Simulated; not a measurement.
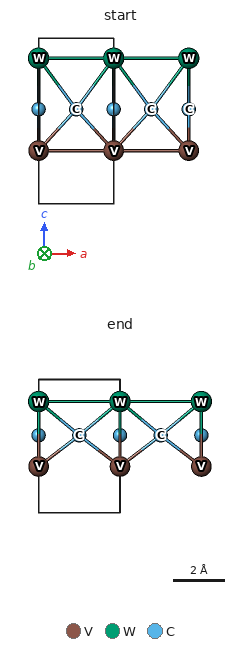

The structure of a crystal of VWC$_{2}$ (a generated structure, set up in P4mm) (coarse preliminary run) before (top) and after (bottom) a relaxation, at one scale.

Style: ball-and-stick. Shown: the cell of the calculation, repeated 2 × 1 × 1 with one cell outlined, along the b axis.

Computed with DFT PBE, scalar-relativistic, plane waves, PAW. Set-up: plane-wave cutoff 420 eV; k-point mesh 6 × 6 × 4; occupations gaussian; smearing width 0.1 eV; collinear spin; cell and atoms relaxed; force threshold 0.04 eV/Å; at most 70 steps.

**Summarise the run.**

The largest move relative to the cell is that of the W atom, 0.24 Å along −c. By element the largest moves are W 0.24 Å, V 0.13 Å, C 0.05 Å. Cell: a = b 2.944 → 3.192 Å (+8.4 %), c 6.486 → 5.226 Å (−19.4 %). Volume −5.3 %. Near-neighbour distances that change, for instance: V–W 3.621 → 2.546 Å, C–W 2.484 → 2.074 Å, V–V 2.944 → 3.192 Å, W–W 2.944 → 3.192 Å. New bonds form: V–W (3.62 → 2.55 Å). Among the angles between lasting bonds that change: W–C–W 72.7° → 100.6°, V–C–W 101.4° → 77.1°, C–V–C 84.5° → 105.2°. The space group stays P4mm (No. 99). Over 11 accepted moves (13 points after the start) the energy falls by 617 meV per atom. The largest force component goes from 2.1 to 0.028 eV/Å. The pressure goes from −35.43 to 0.09 GPa. At 2 points the geometry stayed and the basis and grid were re-selected for the new cell (energy shift of 2.5 meV per atom at most each time). The program noted that the starting moments weren't kept. The run may lie on a higher electronic state than the lowest, so the end point isn't shown to be the ground-state structure.

The PBE cell relaxation behind this (4 atoms in its input) took 2.7 min of wall time on one thread of Intel Xeon Platinum 8375C (Ice Lake), with a peak memory of 0.47 GiB. The command was `dft run input.yaml --threads 1 --pin off --max-ram 2560MiB --backend cpu --events-out ev --progress --plain --runs-dir out`. The host was shared with other jobs. The program was a development build.
